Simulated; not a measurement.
# Layer-resolved density of states of Ba/Nb(100)

The density of states of Ba/Nb(100), projected onto the atoms of each layer (PBE, 5 × 5 k-points in the plane). Symbols along the top name the layers, the dashed line is the Fermi level. The brightest or darkest 1 % of values share one colour.

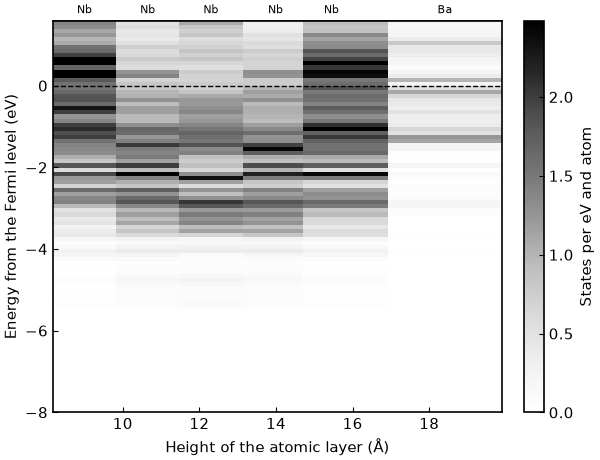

The filled Ba states in this window gather around −1.0 eV: 69 % of them lie within 0.75 eV of it. Within 1 eV of the Fermi level the Nb layer at 9.0 Å has the most states, 1.99 per eV and atom, and the Ba layer at 18.4 Å the fewest, 0.43. There is one Ba atom to 21.8 Å² of surface. Ba sits on the upper face alone, on top of metal atoms; whether it would rather sit elsewhere isn't told here. The lower face is bare. Only some of the empty bands were computed, so the map stops below the last of them and may lack states near its top.

Run time: 8 min on 4 threads of Arm Neoverse V1, shared host (relaxation of atoms and DOS, PBE, BaNb10, 22 atoms, k-mesh 5×5×1, cutoff 420 eV).
